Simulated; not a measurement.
# S: one candidate of a structure search, part 2 of 3

Where does this trial cell of S go when cell and atoms are let free?

DFT PBE, scalar-relativistic, plane waves, PAW. The steps go on from the part before.

## (4) Final relaxation

The end of the coarse run is made exact in the group found at a tolerance of 0.06 Å and reduced to its primitive cell.

Contents of input.yaml:

```yaml
crystal:
  lattice:
    - [1.53204982, -4.8820357271, 0.0]
    - [1.53204982, 4.8820357271, 0.0]
    - [0.0, 0.0, 3.7672772308]
  atoms:
    - { symbol: S, position: [0.9484515817, 0.0515484183, 0.25] }
    - { symbol: S, position: [0.0515484183, 0.9484515817, 0.75] }
basis:
  ecutwfc: 420
kpoints:
  mp_grid: { grid: [18, 18, 14] }
hamiltonian:
  xc: pbe
scf:
  occupations: { method: gaussian, width: 0.1 }
output:
  forces: true
  stress: true
  eigenvalues: true
  write_density: true
  write_potential: true
  elf: true
  volumetric_format: npy
relax:
  adjacent_minimum: "off"
  f_tol: 0.01
  max_steps: 80
  cell: { stress_tol: 0.05 }
```

Launch:

```console
> dft run input.yaml --threads 1 --pin off --max-ram 2560MiB --backend cpu --events-out ev --progress --plain --runs-dir out
```

What it wrote:

```text
Warning: RAYON_NUM_THREADS=1 ignored (pool sized by the plan → 1); use --threads N
Engine: dft, aarch64-unknown-linux-gnu
Pseudopotentials: kind: paw
Pseudopotential: S, paw, valence charge 6, recommended cutoff 420 eV (normal), S.paw
Functional definition: PBE
  parameter kappa = 0.804
  parameter beta = 0.06672455060314922
  exchange = pbe_x(kappa = kappa, mu = beta*pi^2/3)
  correlation = pbe_c(beta = beta)
Crystal: 2 atoms, lattice volume = 56.355 Å³
Basis set: ecut = 420 eV, 1101 PW (Γ), exchange–correlation on 72×72×54 points (8 copies of the dense FFT grid, shifted against one another)
Bands: 10, of which v1, the nominal top of the filled ones, is band 6 counted from 1 (5 counted from 0)
Symmetry: 8 space group operations
Space group: Cmcm (ITA 63), of the structure as read, at distance tolerance 3.8e-5 Å
k-points: 728 of 4536
Non-local potential: S, projectors of the file, l = 0: 2, l = 1: 2, l = 2: 2
PAW form: soft (Blöchl's): semilocal exchange-correlation on the pseudo side does not see the compensation charge
PAW one-centre angular grid: S, 110 points (default); XC on 64 Gauss nodes
Initial density: superposition of atomic densities (neutral atoms: chi_scale 0, normalization atom), corrected by the library's trained network
Initial wavefunctions: pseudopotential atomic-orbital guess
Functional: x = pbe(κ = 0.804, μ = 0.2195149727645171), c = pbe(β = 0.06672455060314922)
SCF iter   1: F=—  HF=-1803.392293 eV  |F-HF|=—  |Δ(HF+E_count)|=         —  Δρ=3.09e-3  dr2=3.35e-3  ethr=1.77e-3  ⟨swp⟩=5.5  Hψ=53811  notcnv=0
preconditioner: auto → LDOS  [metal: Δε(μ)=0.031 eV  Ē_g=11.310 eV  σ=0.100 eV  W_gap=0.17  n_scr=8 (ndim 8)  ℏωp=17.1 eV  f_vac=0.158  D(μ)=0.71/eV (n_scr^D=2)  β→1.0]
SCF iter   2: F=—  HF=-1803.392681 eV  |F-HF|=—  |Δ(HF+E_count)|=   3.88e-4  Δρ=5.41e-4  dr2=2.54e-4  ethr=2.79e-5  ⟨swp⟩=2.4  Hψ=17398  notcnv=0
SCF iter   3: F=—  HF=-1803.392630 eV  |F-HF|=—  |Δ(HF+E_count)|=   5.05e-5  Δρ=2.74e-4  dr2=6.28e-5  ethr=2.12e-6  ⟨swp⟩=2.1  Hψ=10898  notcnv=0
SCF iter   4: F=—  HF=-1803.392594 eV  |F-HF|=—  |Δ(HF+E_count)|=   3.58e-5  Δρ=6.04e-5  dr2=3.34e-6  ethr=5.23e-7  ⟨swp⟩=2.6  Hψ=10960  notcnv=0
SCF iter   5: F=—  HF=-1803.392593 eV  |F-HF|=—  |Δ(HF+E_count)|=   1.06e-6  Δρ=1.18e-5  dr2=1.05e-7  ethr=2.78e-8  ⟨swp⟩=2.2  Hψ=10371  notcnv=0
SCF iter   6: F=-1803.392593 eV  HF=-1803.392593 eV  |F-HF|=3.93e-10  |Δ(HF+E_count)|=   2.94e-8  Δρ=1.10e-6  dr2=8.70e-10  ethr=8.33e-10  ⟨swp⟩=9.5  Hψ=50467  notcnv=0
SCF 1 converged in 6 iterations: F = -1803.392593 eV  dr2 = 8.70e-10
relax step   1: F+E_penalty+E_count = -1803.39259340 eV  Δ(F+E_penalty+E_count) = +0.000e0 eV  max|allowed force component| = 3.718e-1 eV/Å  Δτ_max = 0.0000 Å  P = -0.173 GPa  Ω = 56.355 Å³  (6 SCF iters, dr2 threshold 1.00e-7 eV, accepted)
Crystal: 2 atoms, lattice volume = 55.625 Å³
Basis set: ecut = 420 eV, 1089 PW (Γ), exchange–correlation on 72×72×54 points (8 copies of the dense FFT grid, shifted against one another)
Initial density: handed on by an earlier stage of this run
Initial wavefunctions: those handed on with the density
iter 1 solved again at ethr=1.55e-4 eV; its pass at ethr=3.10e-3 eV (dr2=1.87e-2 eV) is discarded
SCF iter   1: F=—  HF=-1803.431914 eV  |F-HF|=—  |Δ(HF+E_count)|=         —  Δρ=6.06e-3  dr2=1.93e-2  ethr=1.55e-4  ⟨swp⟩=1.1  Hψ=62695  notcnv=0
preconditioner: auto → LDOS  [metal: Δε(μ)=0.011 eV  Ē_g=11.318 eV  σ=0.100 eV  W_gap=0.06  n_scr=8 (ndim 8)  ℏωp=17.2 eV  f_vac=0.124  D(μ)=0.70/eV (n_scr^D=2)  β→1.0]
SCF iter   2: F=—  HF=-1803.425954 eV  |F-HF|=—  |Δ(HF+E_count)|=   5.96e-3  Δρ=2.08e-3  dr2=3.28e-3  ethr=1.55e-4  ⟨swp⟩=2.0  Hψ=12411  notcnv=0
SCF iter   3: F=—  HF=-1803.424838 eV  |F-HF|=—  |Δ(HF+E_count)|=   1.12e-3  Δρ=5.44e-4  dr2=2.12e-4  ethr=2.74e-5  ⟨swp⟩=2.0  Hψ=10613  notcnv=0
SCF iter   4: F=—  HF=-1803.424774 eV  |F-HF|=—  |Δ(HF+E_count)|=   6.43e-5  Δρ=6.89e-5  dr2=1.92e-6  ethr=1.77e-6  ⟨swp⟩=2.2  Hψ=11303  notcnv=0
SCF iter   5: F=—  HF=-1803.424815 eV  |F-HF|=—  |Δ(HF+E_count)|=   4.10e-5  Δρ=1.22e-5  dr2=6.11e-8  ethr=1.67e-9  ⟨swp⟩=11.0  Hψ=59964  notcnv=0
SCF iter   6: F=-1803.424815 eV  HF=-1803.424815 eV  |F-HF|=5.15e-10  |Δ(HF+E_count)|=   1.06e-7  Δρ=1.17e-6  dr2=4.93e-10  ethr=5.09e-10  ⟨swp⟩=6.0  Hψ=41849  notcnv=0
SCF 2 converged in 6 iterations: F = -1803.424815 eV  dr2 = 4.93e-10
relax step   2: F+E_penalty+E_count = -1803.42481463 eV  Δ(F+E_penalty+E_count) = -3.222e-2 eV  max|allowed force component| = 4.038e-1 eV/Å  Δτ_max = 0.0568 Å  P = -0.357 GPa  Ω = 55.625 Å³  energy of the carried Pulay correction = +2.284e-5 eV  (6 SCF iters, dr2 threshold 2.00e-7 eV, accepted)
Crystal: 2 atoms, lattice volume = 57.278 Å³
Basis set: ecut = 420 eV, 1125 PW (Γ), exchange–correlation on 72×72×54 points (8 copies of the dense FFT grid, shifted against one another)
iter 1 solved again at ethr=9.08e-6 eV; its pass at ethr=3.10e-3 eV (dr2=1.09e-3 eV) is discarded
SCF iter   1: F=—  HF=-1803.448063 eV  |F-HF|=—  |Δ(HF+E_count)|=         —  Δρ=1.78e-3  dr2=1.05e-3  ethr=9.08e-6  ⟨swp⟩=2.0  Hψ=63084  notcnv=0
preconditioner: auto → LDOS  [metal: Δε(μ)=0.001 eV  Ē_g=11.299 eV  σ=0.100 eV  W_gap=0.01  n_scr=8 (ndim 8)  ℏωp=17.0 eV  f_vac=0.135  D(μ)=0.75/eV (n_scr^D=2)  β→1.0]
SCF iter   2: F=—  HF=-1803.448156 eV  |F-HF|=—  |Δ(HF+E_count)|=   9.22e-5  Δρ=4.22e-4  dr2=1.09e-4  ethr=8.79e-6  ⟨swp⟩=2.4  Hψ=11464  notcnv=0
SCF iter   3: F=—  HF=-1803.448167 eV  |F-HF|=—  |Δ(HF+E_count)|=   1.14e-5  Δρ=1.41e-4  dr2=1.64e-5  ethr=9.04e-7  ⟨swp⟩=2.1  Hψ=11285  notcnv=0
SCF iter   4: F=—  HF=-1803.448163 eV  |F-HF|=—  |Δ(HF+E_count)|=   3.82e-6  Δρ=2.86e-5  dr2=2.95e-7  ethr=1.36e-7  ⟨swp⟩=2.0  Hψ=10550  notcnv=0
SCF iter   5: F=-1803.448164 eV  HF=-1803.448164 eV  |F-HF|=1.67e-8  |Δ(HF+E_count)|=   2.99e-7  Δρ=5.70e-6  dr2=1.07e-8  ethr=1.67e-9  ⟨swp⟩=9.6  Hψ=55258  notcnv=0
SCF 3 converged in 5 iterations: F = -1803.448164 eV  dr2 = 1.07e-8
relax step   3: F+E_penalty+E_count = -1803.44816356 eV  Δ(F+E_penalty+E_count) = -2.335e-2 eV  max|allowed force component| = 2.456e-1 eV/Å  Δτ_max = 0.0025 Å  P = -0.425 GPa  Ω = 57.278 Å³  energy of the carried Pulay correction = -2.849e-5 eV  (5 SCF iters, dr2 threshold 2.00e-7 eV, accepted)
[... from here on, the SCF cycles and remarks between the steps are left out ...]
relax step   4: F+E_penalty+E_count = -1803.44871725 eV  Δ(F+E_penalty+E_count) = -5.537e-4 eV  max|allowed force component| = 2.981e-1 eV/Å  Δτ_max = 0.0067 Å  P = +0.351 GPa  Ω = 58.932 Å³  energy of the carried Pulay correction = -7.838e-5 eV  (5 SCF iters, dr2 threshold 2.00e-7 eV, accepted)
relax step   5: F+E_penalty+E_count = -1803.45895803 eV  Δ(F+E_penalty+E_count) = -1.024e-2 eV  max|allowed force component| = 1.670e-1 eV/Å  Δτ_max = 0.0206 Å  P = +0.280 GPa  Ω = 59.181 Å³  energy of the carried Pulay correction = -8.577e-5 eV  (5 SCF iters, dr2 threshold 2.00e-7 eV, accepted)
relax step   6: F+E_penalty+E_count = -1803.45987044 eV  Δ(F+E_penalty+E_count) = -9.124e-4 eV  max|allowed force component| = 2.398e-2 eV/Å  Δτ_max = 0.0059 Å  P = -0.023 GPa  Ω = 59.181 Å³  energy of the carried Pulay correction = -8.578e-5 eV  (4 SCF iters, dr2 threshold 2.00e-7 eV, accepted)
relax step   7: F+E_penalty+E_count = -1803.45992278 eV  Δ(F+E_penalty+E_count) = -5.233e-5 eV  max|allowed force component| = 1.457e-3 eV/Å  Δτ_max = 0.0013 Å  P = +0.023 GPa  Ω = 59.311 Å³  energy of the carried Pulay correction = -8.962e-5 eV  (4 SCF iters, dr2 threshold 3.59e-8 eV, accepted)
relax step   8: F+E_penalty+E_count = -1803.45995265 eV  Δ(F+E_penalty+E_count) = -2.987e-5 eV  max|allowed force component| = 6.202e-3 eV/Å  Δτ_max = 0.0014 Å  P = +0.028 GPa  Ω = 59.467 Å³  energy of the carried Pulay correction = -9.423e-5 eV  (6 SCF iters, accepted)
relax step   9: F+E_penalty+E_count = -1803.46004931 eV  Δ(F+E_penalty+E_count) = -9.667e-5 eV  max|allowed force component| = 7.141e-4 eV/Å  Δτ_max = 0.0033 Å  P = +0.005 GPa  Ω = 59.832 Å³  energy of the carried Pulay correction = -1.050e-4 eV  (5 SCF iters, dr2 threshold 1.11e-8 eV, accepted)
relax step  10: F+E_penalty+E_count = -1803.46018249 eV  Δ(F+E_penalty+E_count) = -1.332e-4 eV  max|allowed force component| = 8.022e-3 eV/Å  Δτ_max = 0.0124 Å  P = +0.007 GPa  Ω = 61.142 Å³  energy of the carried Pulay correction = -1.429e-4 eV  (7 SCF iters, accepted)
Basis set: ecut = 420 eV, 1187 PW (Γ), exchange–correlation on 72×72×48 points (8 copies of the dense FFT grid, shifted against one another)
Initial wavefunctions: pseudopotential atomic-orbital guess (no wavefunctions were taken with the density)
iter 1 solved again at ethr=4.79e-7 eV; its pass at ethr=3.10e-3 eV (dr2=5.75e-5 eV) is discarded
SCF iter   1: F=—  HF=-1803.460722 eV  |F-HF|=—  |Δ(HF+E_count)|=         —  Δρ=7.25e-5  dr2=3.11e-7  ethr=4.79e-7  ⟨swp⟩=3.1  Hψ=74503  notcnv=0
preconditioner: auto → LDOS  [metal: Δε(μ)=0.049 eV  Ē_g=11.295 eV  σ=0.100 eV  W_gap=0.26  n_scr=8 (ndim 8)  ℏωp=16.5 eV  f_vac=0.175  D(μ)=0.62/eV (n_scr^D=2)  β→1.0]
SCF iter   2: F=—  HF=-1803.460826 eV  |F-HF|=—  |Δ(HF+E_count)|=   1.04e-4  Δρ=4.61e-6  dr2=8.90e-9  ethr=2.60e-9  ⟨swp⟩=2.0  Hψ=11676  notcnv=0
SCF iter   3: F=—  HF=-1803.460826 eV  |F-HF|=—  |Δ(HF+E_count)|=   6.77e-9  Δρ=1.80e-6  dr2=3.52e-9  ethr=7.41e-11  ⟨swp⟩=2.1  Hψ=11347  notcnv=0
SCF iter   4: F=—  HF=-1803.460826 eV  |F-HF|=—  |Δ(HF+E_count)|=   1.34e-9  Δρ=2.81e-7  dr2=2.70e-11  ethr=2.93e-11  ⟨swp⟩=2.0  Hψ=10573  notcnv=0
SCF iter   5: F=-1803.460826 eV  HF=-1803.460826 eV  |F-HF|=9.09e-13  |Δ(HF+E_count)|=  3.30e-11  Δρ=4.30e-8  dr2=5.51e-13  ethr=1.00e-12  ⟨swp⟩=6.0  Hψ=31219  notcnv=0
SCF 11 converged in 5 iterations: F = -1803.460826 eV  dr2 = 5.51e-13
relax step  11: F+E_penalty+E_count = -1803.46082573 eV  Δ(F+E_penalty+E_count) = -6.432e-4 eV  max|allowed force component| = 7.470e-3 eV/Å  Δτ_max = 0.0000 Å  P = +0.026 GPa  Ω = 61.142 Å³  stress off target by 4.04e-2 GPa  SCF on the basis re-selected at this cell (its energy is not comparable with the rows above)  (5 SCF iters)
basis re-selected at this cell: Δ(F+E_penalty+E_count) = -6.432e-4 eV, ΔP = +0.019 GPa vs the last step (what re-selecting the basis moved, of the pressure what is left beyond the Pulay correction that the steps carried, after the strain that the cell walked since its last selection, with what the two solves' SCF thresholds leave and, on support functions, any second-order correction that the steps lacked; it is no measure of the basis error at this ecutwfc). The dense FFT grid was sized anew with the basis: this SCF ran on 36×36×24 points, the steps before it on 36×36×27, so part of this shift can come from that change (see relax.cell in the input reference). This SCF's stress stands 4.04e-2 GPa from its target on what of the cell is left free (relax.cell.stress_tol is 5.00e-2 GPa) and its largest allowed force component is 7.47e-3 eV/Å (relax.f_tol is 1.00e-2 eV/Å): within both
SCF converged after 5 iterations
Free energy (F): -1803.460826 eV
Harris-Foulkes:  -1803.460826 eV  (|F-HF|=9.09e-13)
Internal energy: -1803.457703 eV  (E = F + TS)
E sigma→0 (E₀):  -1803.459264 eV
Entropy (-TS):   -0.003123 eV (-1.562 meV/atom)
Fermi energy:    2.227502 eV
--- Per-component energies (eV) ---
  E_band       = -54.066927
  E_kinetic    = 209.923509
  E_local      = -445.657924  (includes V_loc(G=0)·N_el)
  E_nonlocal   = 58.331150
  E_hartree    = 152.587289
  E_xc         = -192.059159
  E_vxc        = -171.902653  (∫ρ·V_xc dr)
  E_paw        = -1200.444542  (= ΣΔE_a)
  E_vpaw       = -9.935600  (= ΣTr[D̂ρ^β])
  E_aug_tail   = 0.000003  (compensation charges beyond the density's cutoff)
  E_ewald      = -386.138028
  E_smearing   = -0.003123  (= −TS)
  E_closure    = 0.000000  (closes the sum)
  Σ components = -1803.460826   (vs F -1803.460826, Δ=0.00e0)
--- Forces (eV/Å), atoms counted from 1 ---
  atom   1  S      0.00000000     0.00747016     0.00000000
  atom   2  S      0.00000000    -0.00747016     0.00000000
  max |Σ_I F_I| component: 0.00e0 eV/Å
--- Stress (GPa, compression-positive) ---
        0.036920       0.000000       0.000000
        0.000000       0.040408       0.000000
        0.000000       0.000000      -0.000553
  P = ⅓ Tr σ = 0.0256 GPa (0.256 kbar)
--- Band table (eV; the first three rows and the last of 728) ---
  k-point 0: bands = ["-14.2706", "-7.2488", "-4.3356", "-0.5045", "-0.3386", "0.3448", "4.0625", "5.0431", "7.5580", "8.5210"]
  k-point 1: bands = ["-14.2193", "-7.4469", "-4.3292", "-0.4615", "-0.3751", "0.6602", "3.9884", "4.8709", "7.6555", "8.7441"]
  k-point 2: bands = ["-14.0657", "-7.9798", "-4.2672", "-0.4963", "-0.3332", "1.4957", "3.7711", "4.5257", "7.8578", "9.3378"]
  k-point 727: bands = ["-11.8112", "-11.8112", "-2.7819", "-2.7819", "1.4330", "1.4330", "6.2281", "6.2281", "8.9090", "8.9090"]
--- Relaxed structure (10 steps of the walk, 10 accepted, 1 SCFs on fresh bases) ---
  F+E_penalty+E_count = -1803.46082573 eV   max|allowed force component| = 7.470e-3 eV/Å   (the final SCF, on the basis selected at the relaxed cell)
  cell:  # Å, volume = 61.1418 Å³
    - [1.6795372342740011, -5.080546140641516, 0.0]
    - [1.6795372342740011, 5.080546140641516, 0.0]
    - [0.0, 0.0, 3.5826787256083716]
  atoms:
    - { symbol: S, position: [0.9450902604380077, 0.0549097395619923, 0.24999999999999997] }
    - { symbol: S, position: [0.0549097395619923, 0.9450902604380077, 0.75] }
```

It took 5.2 min on 1 thread of Arm Neoverse V1, shared host; peak memory 0.74 GiB.

Step by step:

| step | energy from step 1 (eV/cell) | largest force component (eV/Å) | pressure (GPa) | volume (Å³) |
| --- | --- | --- | --- | --- |
| 1 | 0.0000 | 0.3718 | -0.17 | 56.35 |
| 2 | -0.0322 | 0.4038 | -0.36 | 55.63 |
| 3 | -0.0556 | 0.2456 | -0.42 | 57.28 |
| 4 | -0.0561 | 0.2981 | 0.35 | 58.93 |
| 5 | -0.0664 | 0.1670 | 0.28 | 59.18 |
| 6 | -0.0673 | 0.0240 | -0.02 | 59.18 |
| 7 | -0.0673 | 0.0015 | 0.02 | 59.31 |
| 8 | -0.0674 | 0.0062 | 0.03 | 59.47 |
| 9 | -0.0675 | 0.0007 | 0.01 | 59.83 |
| 10 | -0.0676 | 0.0080 | 0.01 | 61.14 |
| 11 | -0.0682 | 0.0075 | 0.03 | 61.14 |

Step 1 is the start. Step 11 repeats the geometry before it on a plane-wave basis chosen anew for that cell, so its energy need not be comparable with the rows above.

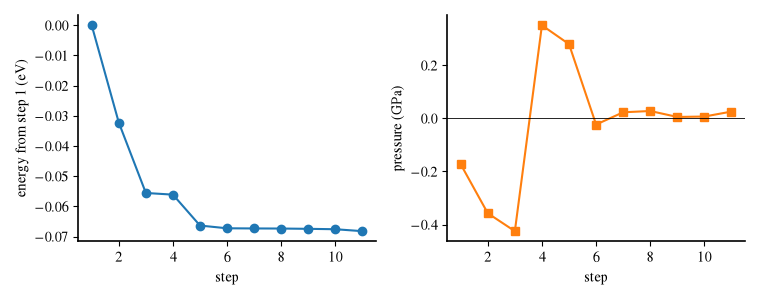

Energy and pressure along the relaxation.

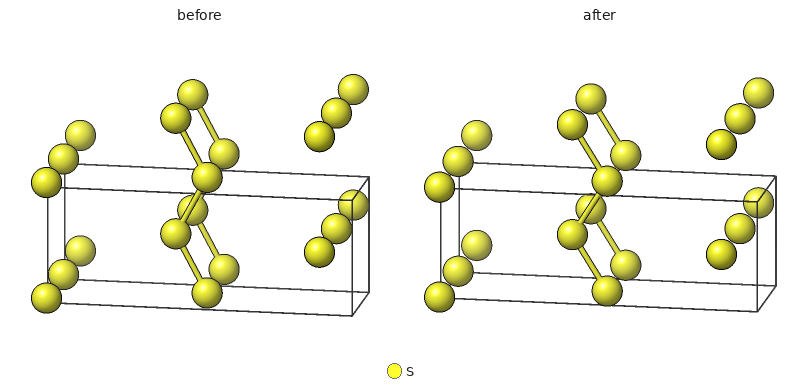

The structure before (left) and after (right) the relaxation, drawn at the same scale.

Lengths and angles in the start's conventional setting:

|  | before | after | change |
| --- | --- | --- | --- |
| a (Å) | 3.064 | 3.359 | +9.6 % |
| b (Å) | 9.764 | 10.161 | +4.1 % |
| c (Å) | 3.767 | 3.583 | -4.9 % |
| volume (Å³/atom) | 28.18 | 30.57 | +8.5 % |
| shortest distance (Å) | 2.136 | 2.110 | -1.2 % |
| space group (0.01 Å) | Cmcm | Cmcm | same |

The end holds layers, chains or molecules that no bond joins, and this functional has no dispersion term, so the space between them comes out too large.

The run keeps the 8 symmetry operations of the start, so it could not have lowered the symmetry.

The maps below are laid out on this run's own conventional cell (a, b, c = 3.359, 10.161, 3.583 Å).

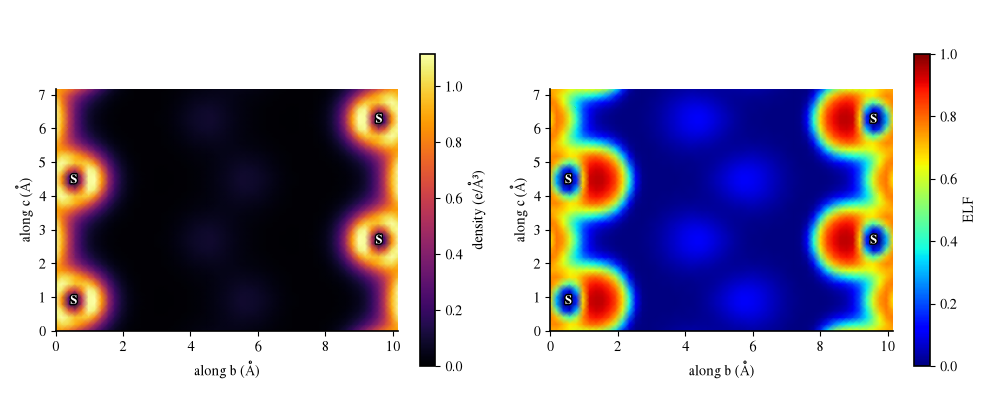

Density (left) and ELF (right) in a lattice plane of the grid's cell (edges 10.16 and 3.58 Å, at 0.000 of the third edge), which holds S. Only atoms in the plane are labelled. Both are smooth fields of the valence electrons: close to the nuclei they are not physical.

The highest ELF values outside the cores: 0.95 beside S, off the lines to its neighbours, 0.9 Å from S.

## (5) Variant: xc lda, ecutwfc left out

Contents of input.yaml:

```yaml
crystal:
  lattice:
    - [1.6795372343, -5.0805461406, 0.0]
    - [1.6795372343, 5.0805461406, 0.0]
    - [0.0, 0.0, 3.5826787256]
  atoms:
    - { symbol: S, position: [0.9450902604, 0.0549097396, 0.25] }
    - { symbol: S, position: [0.0549097396, 0.9450902604, 0.75] }
kpoints:
  mp_grid: { grid: [18, 18, 14] }
hamiltonian:
  xc: lda
scf:
  occupations: { method: gaussian, width: 0.1 }
output:
  forces: true
  eigenvalues: true
  stress: true
```

Launch:

```console
> dft run input.yaml --threads 1 --pin off --max-ram 2560MiB --backend cpu --events-out ev --progress --plain --runs-dir out
```

What it wrote, shortened:

```text
Warning: RAYON_NUM_THREADS=1 ignored (pool sized by the plan → 1); use --threads N
[...]
[... 2 set-up lines as earlier in the session ...]
Functional definition: SPW92
[...]
Crystal: 2 atoms, lattice volume = 61.142 Å³
Basis set: ecut = 420 eV, 1187 PW (Γ)
Bands: 10, of which v1, the nominal top of the filled ones, is band 6 counted from 1 (5 counted from 0)
[... 1 set-up line as earlier in the session ...]
[...]
  atom   1  S      0.00000000    -0.22807519    -0.00000000
  atom   2  S      0.00000000     0.22807519     0.00000000
[...]
--- Stress (GPa, compression-positive) ---
       -2.506550      -0.000000      -0.000000
       -0.000000      -1.339853      -0.000000
       -0.000000      -0.000000      -3.376932
  P = ⅓ Tr σ = -2.4078 GPa (-24.078 kbar)
--- Band table (eV; the first three rows and the last of 728) ---
  k-point 0: bands = ["-14.4330", "-7.3961", "-4.5581", "-0.6840", "-0.5696", "0.0759", "3.8838", "4.7812", "7.0116", "8.0407"]
[...]
```

Wall time 22 s (1 thread of Arm Neoverse V1, shared host); peak memory 0.68 GiB.

| run | ending | energy change | pressure (GPa) | gap (eV) | force (eV/Å) | cycles | time |
| --- | --- | --- | --- | --- | --- | --- | --- |
| step 4 | converged | - | 0.0 | 0.00 | 0.01 | - | 5.2 min |
| variant | converged | not comparable | -2.4 | 0.00 | 0.23 | 6 | 22 s |

A change of functional puts the total energy on another scale; the pressure goes from 0.0 to -2.4 GPa and the largest force goes from 0.01 to 0.23 eV/Å. At this fixed cell a lower pressure means that this functional prefers a smaller volume than the reference.

(Continued in part 3 of 3.)
